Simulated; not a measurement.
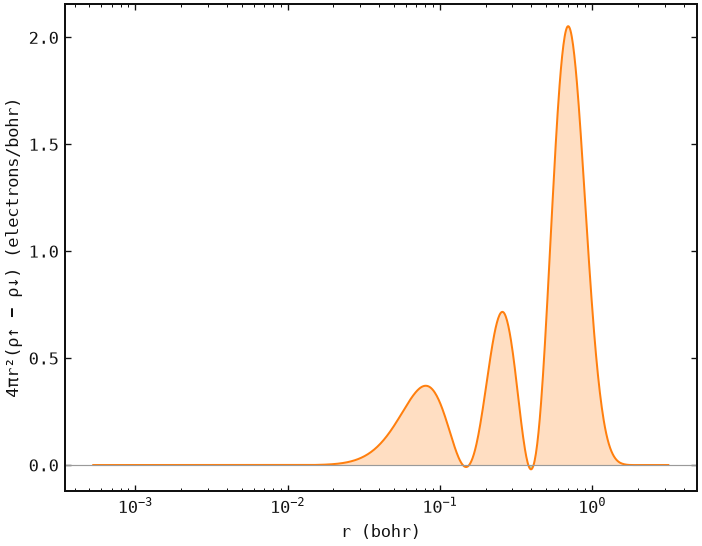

The Am²⁴⁺ ion; electrons: [Xe] 4f14 5d1 6s2 (high spin). The calculation used the in-house radial solver at this level: scalar-relativistic Kohn-Sham, r2SCAN, spin-polarised, spherical densities, finite nucleus.

```
Z 95
configuration [Xe] 4f14 5d1 6s2 6p0 7s0 5f0
relativity scalar-relativistic
functional r2scan,r2scan
spin polarised
nucleus finite rms 5.9048 fm
c 137.035999084
```

The run was one of a batch (task.json lists them), launched with:
```bash
python run_ks.py task.json out
```

The plot shows the radial spin density.

### Read the plot.

The curve integrates to 1 unpaired electron, held by 5d (+1). Its largest value, 2.05 electrons/bohr, lies near r = 0.69 bohr. Regions of the opposite sign are negligible.

Time and hardware: the run behind this took 0.26 s of wall time on one thread of Arm Neoverse V2. The host was shared with other jobs.
